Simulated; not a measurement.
# ScTaO₂: what the fields show

```
Sc Ta O
1.0
     4.04359    0.00000    0.00000
     0.00000    4.04359    0.00000
     0.00000    0.00000    7.54548
Sc Ta O
1 1 2
Direct
  0.50000 0.50000 0.00000
  0.00000 0.00000 0.00000
  0.00000 0.00000 0.75424
  0.00000 0.00000 0.24576
```

Space group P4/mmm; a structure generated by program, which may or may not match a known phase.

Level of theory: DFT PBE, scalar-relativistic, plane waves, PAW.

Core electrons are frozen (PAW), and the valence fields are smoothed inside the atomic spheres.

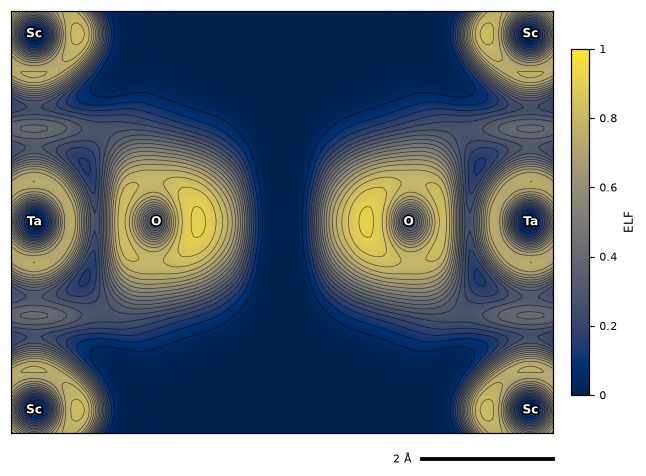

Figure 1. Electron localisation function on the (11̄0) plane of the conventional cell.

Question: Interpret the plot.

Answer:
- The section cuts through Sc, Ta and O sites.
- Ta–O (1.85 Å): the ELF peaks at about 0.80 in the valence shell of O, 0.5 Å from its nucleus, and drops to about 0.25 between the two atoms (no localised pair shows between them).
- Sc–Ta (2.86 Å): the ELF is about 0.40 at the midpoint.
- The features right at Sc and Ta lie inside the PAW spheres, where the map follows smoothed inner orbitals and isn't to be read closely.

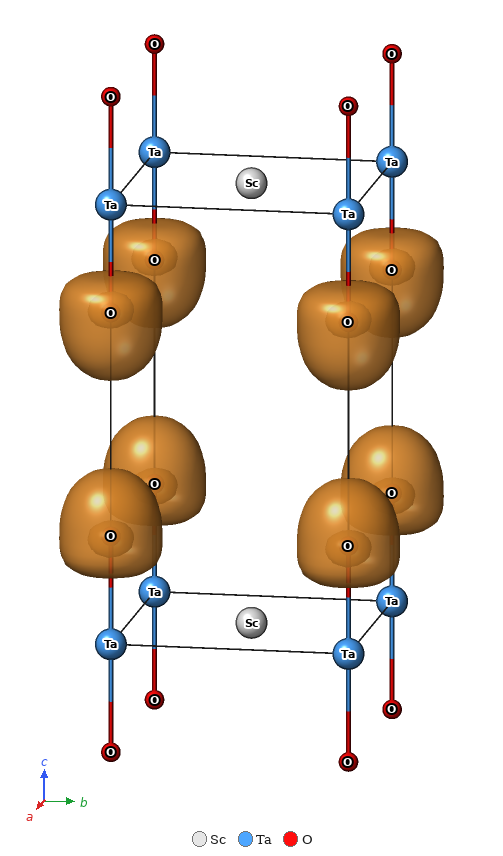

Figure 2. Isosurface of the electron localisation function at 0.7 (orange), seen slightly off an axis. Only the valence region is drawn (cores and ρ < 0.01 e/Å³ removed). Sticks mark near contacts.

Question: Identify the bonds, lone pairs and shells in this picture.

Answer: At this value the surface marks out two regions wrapped around O (the valence shell of each), counted in one cell of 4 atoms. Regions shared between cells count once.

Question: Metal or insulator at this level of theory?

Answer: It is metallic or semimetallic at this level of theory: no gap opens; semilocal functionals without U, or without the true magnetic order, often close the gap of such compounds.

Run time: the PBE cell relaxation behind this (4 atoms in its input) took 40 s of wall time on one thread of Arm Neoverse V2, with a peak memory of 0.55 GiB. The command was `dft run input.yaml --threads 1 --pin off --max-ram 2560MiB --backend cpu --events-out ev --progress --plain --runs-dir out`. The host was shared, so the time is rough. The program was a development build.
